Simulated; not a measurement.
**C2H3AlO: density, localisation and related maps**

```yaml
atoms:
  - { symbol: O, position_ang: [1.9907, -1.3721, 1.2984] }
  - { symbol: C, position_ang: [0.8528, -0.6584, 1.1694] }
  - { symbol: C, position_ang: [0.3843, -0.2021, 0.0138] }
  - { symbol: Al, position_ang: [-0.8315, 0.6781, -0.9216] }
  - { symbol: H, position_ang: [2.3600, -1.4665, 0.4087] }
  - { symbol: H, position_ang: [0.3956, -0.5235, 2.1484] }
  - { symbol: H, position_ang: [-1.3826, 1.2167, -2.2924] }
```

Geometry: PBE0-D4/def2-TZVP.

Computed with an electronic-structure code, RKS PBE0-D4/def2-TZVPP.

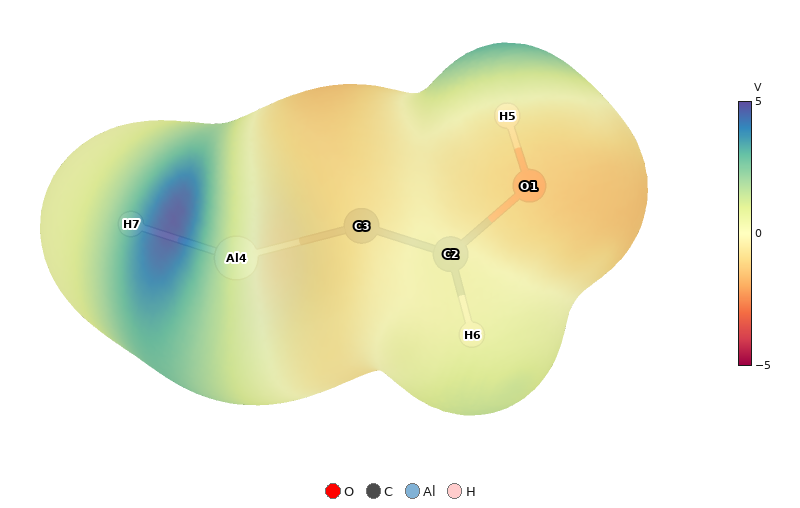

Figure 1. The electrostatic potential painted on the density surface at 0.004 e/bohr³, seen at a tilt; the colour scale runs from red (negative) to blue (positive).

Which sites attract a positive test charge, and which a negative one?

A positive charge is drawn to the negative regions and a negative charge to the positive ones. The most negative region (about −1.4 V) lies over O1 and C3, the most positive (about +4.7 V) over Al4.

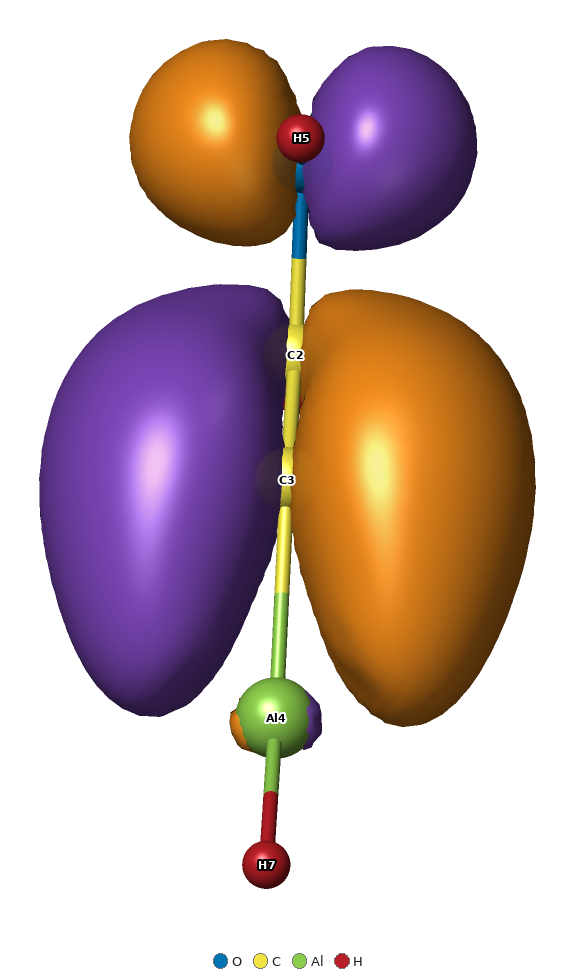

Figure 2. The HOMO−1 at ±0.1 Å⁻³ᐟ² (orange and purple are the two phases), seen at an oblique angle.

Where does this orbital lie, and at what energy?

It lies mainly on C3 (about 40 %), C2 (about 20 %) and O1 (about 20 %); it changes sign across the molecular plane (π type); π-bonding across C2–C3 and C3–Al4; π-antibonding (a node) across O1–C2. Its energy is −6.72 eV.

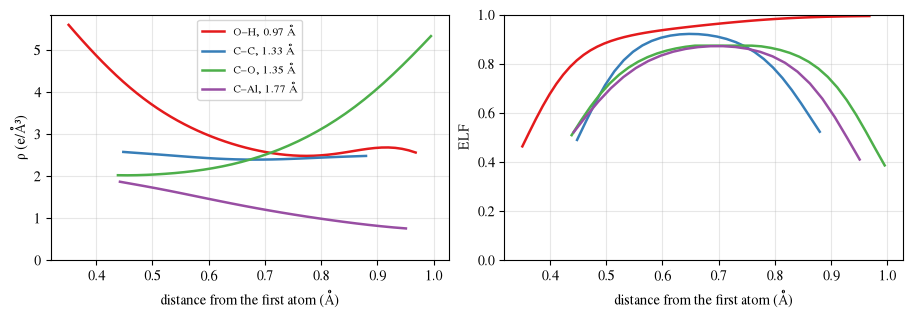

Figure 3. Electron density and ELF along straight lines between neighbouring atoms. The curves leave out the atomic cores.

Compare the contacts.

O–H (0.97 Å): the density is about 3.8 e/Å³ at the midpoint; the ELF climbs to about 1 towards the hydrogen, as it does in any bond to H; an ordinary covalent bond to hydrogen.
C–C (1.33 Å): the density is about 2.4 e/Å³ at the midpoint; the ELF peaks at about 0.90 between the atoms; a short, multiple covalent bond.
C–O (1.35 Å): the density is about 2.4 e/Å³ at the midpoint, with its minimum of 2 e/Å³ about 0.5 Å from C; the ELF peaks at about 0.85 between the atoms, as expected for a polar covalent bond.
C–Al (1.77 Å): ρ at the midpoint is about 0.84 e/Å³; the ELF peaks at about 0.85 in the valence shell of C, 0.7 Å from its nucleus, and is about 0.65 at the midpoint.

The PBE0-D4/def2-TZVPP run behind this (7 atoms in its input) took 2.6 s (wall time) on 2 threads of Arm Neoverse V1. Launch command: `dft run in.yaml --threads 2 --pin off --events-out ev --progress --plain --max-ram 4352MiB`. The host was shared, so the time is rough. The program was a development build.
